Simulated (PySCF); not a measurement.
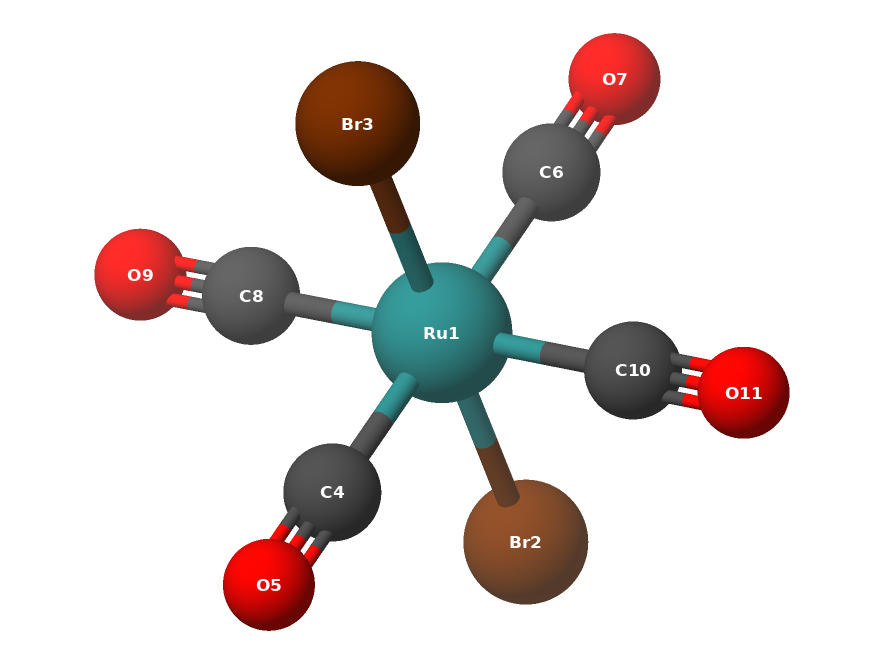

The species is neutral and a spin singlet. The computed structure is the end point of a PBE0-D3(BJ)/def2-SVP optimisation. No frequency run is at hand to confirm it as a minimum.

Give the bond lengths.

```csv
bond,length (Å)
Ru1–Br2,2.539
Ru1–Br3,2.539
Ru1–C4,1.956
Ru1–C6,1.956
Ru1–C8,1.955
Ru1–C10,1.957
C4–O5,1.131
C6–O7,1.131
C8–O9,1.131
C10–O11,1.131
```

Run time: the PBE0-D3(BJ)/def2-SVP geometry optimisation behind this (11 atoms in its input) took 3.9 min (wall time) on one thread of Intel Xeon 6975P-C, with a peak memory of 1.4 GiB. The host was shared, so the time is rough.
